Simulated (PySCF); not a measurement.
## Geometry relaxation of CH8N2OSi

CH8N2OSi, SMILES NC(N)(O)[SiH3], computed with PBE0-D3(BJ)/def2-SVP geometry optimisation, gas phase (PySCF 2.14.0).

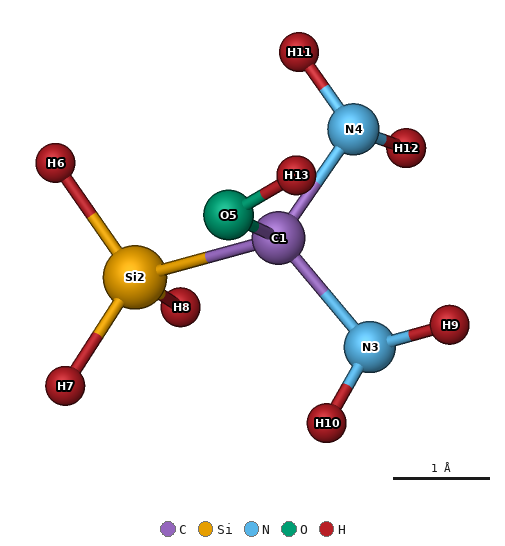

Fig. 1: The structure as given in the input (ball-and-stick view, seen at a tilt; atoms are numbered from 1 in the order of the input).

**Input**
```
{"job": {"xc": "PBE0", "basis": "def2-SVP", "d3": "d3bj", "grid": 2, "kind": "geom", "shake": 0.01}, "charge": 0, "multiplicity": 1}
C     -0.030011     0.143424     0.259867
Si     0.905216    -0.756414    -1.139216
N     -0.749108     1.315803    -0.303712
N     -1.032614    -0.599307     0.952450
O      0.943219     0.507322     1.193482
H      1.495151    -1.941157    -0.529395
H      1.952256     0.132772    -1.663312
H     -0.043259    -1.119911    -2.173544
H     -1.293171     1.781054     0.438229
H     -0.053116     1.983415    -0.630273
H     -0.708837    -1.512195     1.228682
H     -1.858736    -0.737754     0.355927
H      0.483218     0.785575     2.018218
```

The first line tells a small driver script what to run in PySCF; the rest is the geometry in Å.

Run on 1 CPU thread, shared host.

Launch command:
```bash
OMP_NUM_THREADS=1 python <driver script> task.json out
```

**The program's output**
```
step   0  E = -516.49348778  max force = 0.036589
step   1  E = -516.49793601  max force = 0.010378
step   2  E = -516.49826409  max force = 0.003104
step   3  E = -516.49837773  max force = 0.001208
step   4  E = -516.49841843  max force = 0.001016
step   5  E = -516.49842706  max force = 0.000282
optimisation converged
```

**Trajectory as extended XYZ (Å, eV, eV/Å), 6 frames, from step=0 to step=5**
```
13
Properties=species:S:1:pos:R:3:forces:R:3 step=0 energy=-14054.50367
C    -0.0300    0.1434    0.2599   -0.8067   1.8815   0.0227
Si    0.9052   -0.7564   -1.1392   -0.0292   0.5957   0.5770
N    -0.7491    1.3158   -0.3037    0.3869  -0.7541   0.1802
N    -1.0326   -0.5993    0.9525   -1.1366  -0.2630  -0.2994
O     0.9432    0.5073    1.1935    0.3995   0.1219   0.7126
H     1.4951   -1.9412   -0.5294    0.3349  -0.6506   0.1673
H     1.9523    0.1328   -1.6633    0.3344   0.1898  -0.2824
H    -0.0433   -1.1199   -2.1735   -0.4887  -0.2901  -0.6511
H    -1.2932    1.7811    0.4382    0.2801  -0.2806  -0.1699
H    -0.0531    1.9834   -0.6303   -0.0412   0.0527   0.0025
H    -0.7088   -1.5122    1.2287    0.2541  -0.4203   0.1978
H    -1.8587   -0.7378    0.3559    0.3377   0.1089   0.2533
H     0.4832    0.7856    2.0182    0.1747  -0.2918  -0.7105
13
Properties=species:S:1:pos:R:3:forces:R:3 step=1 energy=-14054.62471
C    -0.0549    0.1924    0.2893    0.1591  -0.5337   0.1446
Si    0.9012   -0.5719   -1.1964    0.0194  -0.0528   0.0199
N    -0.7018    1.4037   -0.0783   -0.0184   0.3601  -0.0449
N    -1.0917   -0.6906    0.7941    0.1776   0.0791   0.1004
O     0.9280    0.2904    1.3070   -0.0007   0.0863  -0.2926
H     1.5379   -1.8292   -0.6985    0.0189   0.0018  -0.0266
H     1.9498    0.3342   -1.7574    0.0017   0.0257   0.0085
H    -0.0554   -0.9401   -2.2822   -0.0469   0.0314  -0.0343
H    -1.2260    1.7683    0.7200   -0.0329  -0.0179  -0.0017
H    -0.0140    2.1078   -0.3378   -0.0273  -0.0187  -0.0181
H    -0.7293   -1.6262    0.9647   -0.0072  -0.0004  -0.0226
H    -1.8670   -0.7512    0.1437   -0.1254  -0.0114  -0.1012
H     0.4351    0.2966    2.1357   -0.1178   0.0503   0.2686
13
Properties=species:S:1:pos:R:3:forces:R:3 step=2 energy=-14054.63364
C    -0.0509    0.1782    0.2944    0.0658  -0.0858   0.1596
Si    0.9029   -0.5792   -1.1975   -0.0099   0.0095  -0.0060
N    -0.6947    1.4009   -0.0801   -0.0268   0.0455  -0.0649
N    -1.0917   -0.6968    0.7990    0.0190   0.0591  -0.0048
O     0.9244    0.2966    1.3144   -0.0597  -0.0235  -0.0515
H     1.5459   -1.8430   -0.7252    0.0061   0.0019  -0.0123
H     1.9468    0.3396   -1.7484   -0.0037   0.0069   0.0094
H    -0.0637   -0.9242   -2.2855   -0.0080   0.0218   0.0065
H    -1.2262    1.7672    0.7128    0.0016  -0.0338  -0.0101
H    -0.0065    2.1030   -0.3415    0.0079  -0.0266   0.0087
H    -0.7347   -1.6346    0.9677   -0.0052  -0.0062  -0.0094
H    -1.8697   -0.7540    0.1453    0.0123   0.0020   0.0042
H     0.4301    0.3306    2.1486    0.0007   0.0292  -0.0293
13
Properties=species:S:1:pos:R:3:forces:R:3 step=3 energy=-14054.63674
C    -0.0467    0.1670    0.3013    0.0298   0.0356   0.0621
Si    0.9035   -0.5806   -1.1963   -0.0147   0.0117  -0.0273
N    -0.6886    1.3897   -0.0875   -0.0100  -0.0400  -0.0585
N    -1.0925   -0.6980    0.8061   -0.0251  -0.0019  -0.0079
O     0.9238    0.2965    1.3199   -0.0514  -0.0374   0.0309
H     1.5515   -1.8505   -0.7485    0.0037  -0.0035  -0.0068
H     1.9427    0.3497   -1.7369   -0.0015   0.0003   0.0065
H    -0.0724   -0.9031   -2.2833    0.0085   0.0047   0.0106
H    -1.2272    1.7566    0.6996   -0.0063   0.0046   0.0022
H     0.0046    2.0873   -0.3456    0.0109   0.0147   0.0174
H    -0.7430   -1.6388    0.9747   -0.0059  -0.0053   0.0038
H    -1.8691   -0.7508    0.1495    0.0301   0.0023   0.0227
H     0.4253    0.3592    2.1509    0.0318   0.0142  -0.0557
13
Properties=species:S:1:pos:R:3:forces:R:3 step=4 energy=-14054.63784
C    -0.0439    0.1596    0.3063    0.0044   0.0443   0.0062
Si    0.9039   -0.5810   -1.1967   -0.0107   0.0078  -0.0127
N    -0.6837    1.3816   -0.0953    0.0093  -0.0522  -0.0131
N    -1.0935   -0.6992    0.8128   -0.0259  -0.0071  -0.0069
O     0.9231    0.2927    1.3247   -0.0034  -0.0149   0.0135
H     1.5555   -1.8558   -0.7680    0.0014  -0.0028  -0.0018
H     1.9405    0.3573   -1.7281    0.0011  -0.0006   0.0026
H    -0.0761   -0.8883   -2.2834    0.0059  -0.0058   0.0037
H    -1.2323    1.7502    0.6843   -0.0064   0.0078   0.0023
H     0.0134    2.0787   -0.3447    0.0047   0.0131   0.0150
H    -0.7505   -1.6418    0.9849    0.0052   0.0075   0.0043
H    -1.8685   -0.7498    0.1552    0.0039  -0.0029   0.0053
H     0.4239    0.3802    2.1520    0.0106   0.0057  -0.0183
13
Properties=species:S:1:pos:R:3:forces:R:3 step=5 energy=-14054.63808
C    -0.0432    0.1580    0.3074   -0.0071   0.0145  -0.0085
Si    0.9039   -0.5815   -1.1973   -0.0037   0.0028  -0.0016
N    -0.6819    1.3788   -0.0974    0.0111  -0.0041  -0.0024
N    -1.0948   -0.6986    0.8140   -0.0077  -0.0058   0.0005
O     0.9235    0.2912    1.3255    0.0061  -0.0102  -0.0018
H     1.5568   -1.8574   -0.7733    0.0008  -0.0009   0.0003
H     1.9401    0.3588   -1.7260    0.0005  -0.0003   0.0005
H    -0.0760   -0.8867   -2.2842    0.0009  -0.0050   0.0008
H    -1.2363    1.7467    0.6786   -0.0052  -0.0007  -0.0006
H     0.0167    2.0776   -0.3392   -0.0003   0.0064   0.0069
H    -0.7523   -1.6408    0.9889    0.0029   0.0020   0.0052
H    -1.8691   -0.7503    0.1558    0.0023  -0.0030  -0.0014
H     0.4246    0.3887    2.1513   -0.0005   0.0043   0.0022
```

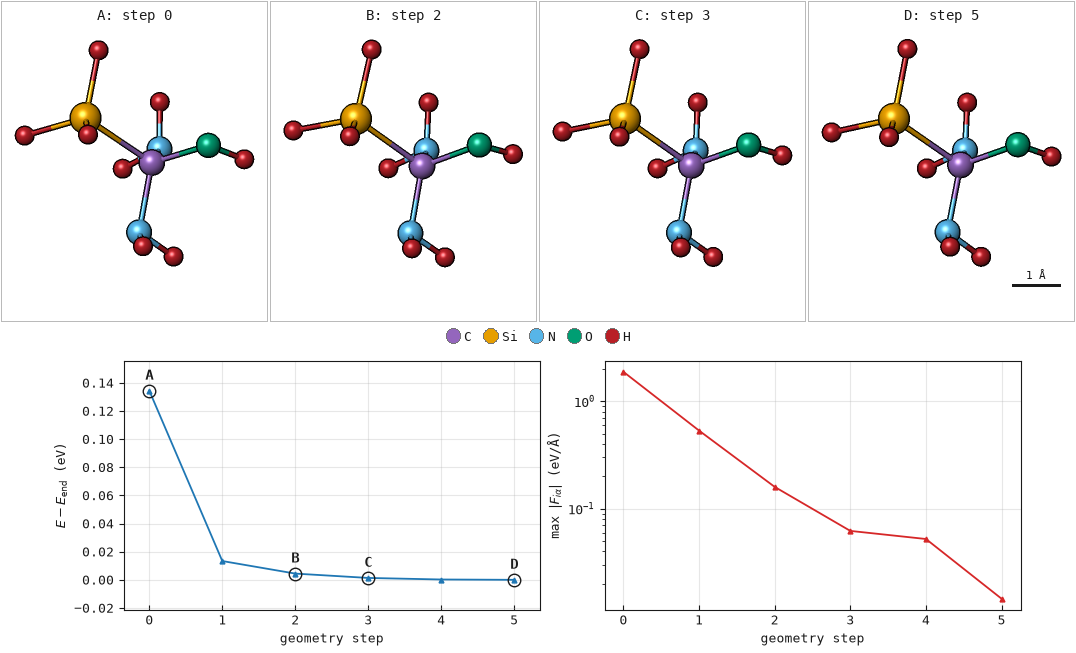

Fig. 2: Frames of the relaxation (ball-and-stick view, seen at a tilt) above the curves, on which the letters mark them (steps are counted from 0).

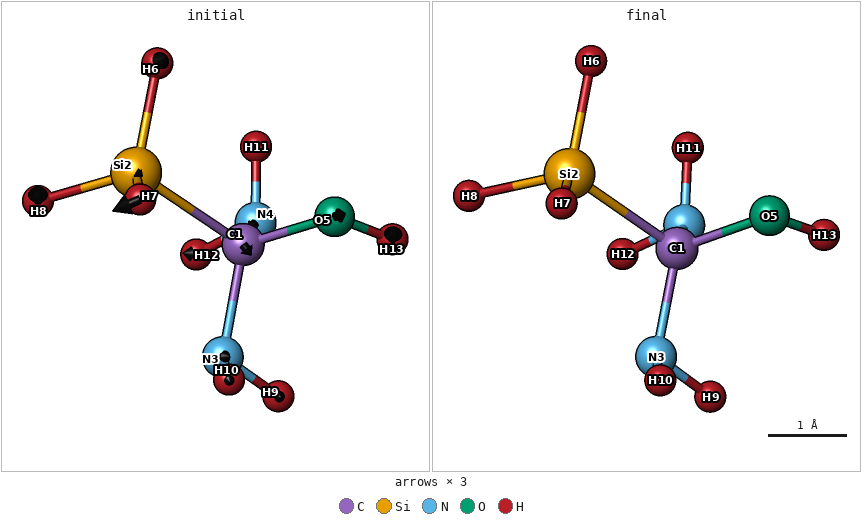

Fig. 3: Before (left) and after (right) the relaxation, at one scale (ball-and-stick view, seen at a tilt). The black arrows give the displacements, magnified 3 times. H7 moves most after the best rigid fit: 0.14 Å. By element the largest moves are H 0.14 Å, C 0.06 Å, O 0.06 Å, N 0.05 Å, Si 0.03 Å. Among the contacts that change: C1–N3 1.486 → 1.436 Å, Si2–H8 1.450 → 1.495 Å, Si2–H6 1.457 → 1.495 Å, Si2–H7 1.470 → 1.496 Å. Among the angles that change: Si2–C1–N4 117.0° → 113.8°, C1–Si2–H7 109.0° → 112.1°, C1–Si2–H6 106.0° → 108.7°. The energy falls by 0.134 eV in 5 geometry steps. The largest force component goes from 1.9 to 0.015 eV/Å. (Atoms are counted from 1 in the order of the input.)

**Results in brief**

- outcome: converged
- total energy: −516.498427 hartree
- dipole moment: 1.42 D
- point group: C1
- wall time: 51 s
- peak memory: 0.63 GiB

Hardware used: one thread of Arm Neoverse V1. The machine was shared with other jobs.
